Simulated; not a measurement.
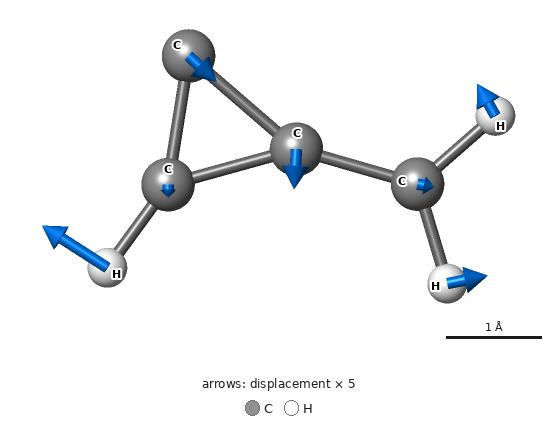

This is a relaxation of C$_{4}$H$_{3}$ (charge −1). The starting structure is drawn; blue arrows show the displacements, magnified 5 times. The two geometries are superimposed by the best rigid fit.

The picture is a ball-and-stick view, seen face on.

Method: RKS PBE0-D4/def2-TZVPD. Settings: force threshold 0.005 eV/Å; at most 200 steps.

Question: Describe the change and its energy.

Answer: The atom that moves furthest after the best rigid fit is an H atom (0.16 Å). Largest moves by element: H 0.16 Å, C 0.09 Å. Near-neighbour distances that change, for instance: C–C 1.504 → 1.477 Å, C–C 1.329 → 1.349 Å, C–C 1.403 → 1.383 Å, C–C 1.374 → 1.358 Å. Bond angles that change, for instance: C–C–H 141.5° → 148.9°, C–C–H 152.9° → 145.9°, C–C–C 155.3° → 149.1°. After 6 geometry steps the energy has fallen by 0.082 eV. The largest force component goes from 1.6 to 0.0028 eV/Å.

Run time: the PBE0-D4/def2-TZVPD relaxation behind this (7 atoms in its input) took 24 s of wall time on 2 threads of Arm Neoverse V1. Command: `dft run in.yaml --threads 2 --pin off --events-out ev --progress --plain --max-ram 4352MiB`. The host was shared with other jobs. The program was a development build.
